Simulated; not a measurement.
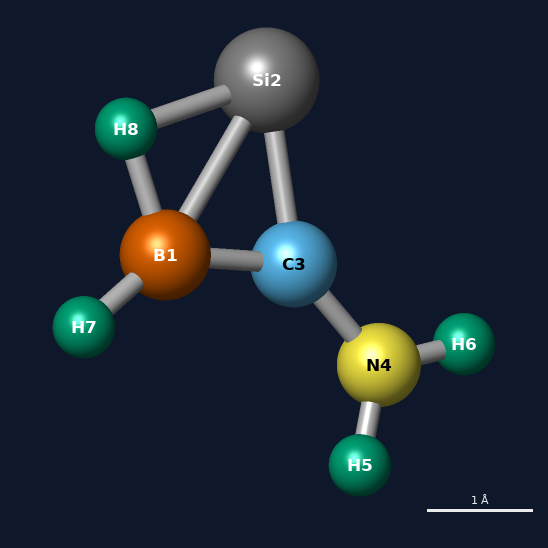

Atoms carry their numbers in the input. The computed structure is the end point of a PBE0-D4/def2-TZVP optimisation. No frequency run is at hand to confirm it as a minimum.

What are the angles B1–Si2–C3, B1–C3–Si2, B1–C3–N4, B1–H8–Si2, Si2–B1–C3, Si2–B1–H7, Si2–B1–H8, Si2–C3–N4, C3–B1–H7, C3–B1–H8, C3–Si2–H8, H7–B1–H8?

| angle | degrees |
| --- | --- |
| B1–Si2–C3 | 43.4 |
| B1–C3–Si2 | 79.7 |
| B1–C3–N4 | 136.7 |
| B1–H8–Si2 | 88.6 |
| Si2–B1–C3 | 57.0 |
| Si2–B1–H7 | 162.4 |
| Si2–B1–H8 | 53.9 |
| Si2–C3–N4 | 143.6 |
| C3–B1–H7 | 140.7 |
| C3–B1–H8 | 110.9 |
| C3–Si2–H8 | 80.8 |
| H7–B1–H8 | 108.4 |

Timing: the PBE0-D4/def2-TZVP run behind this (8 atoms in its input) needed 21 s (wall time) on 2 threads of Arm Neoverse V1. The host was shared with other jobs. The program was a development build.
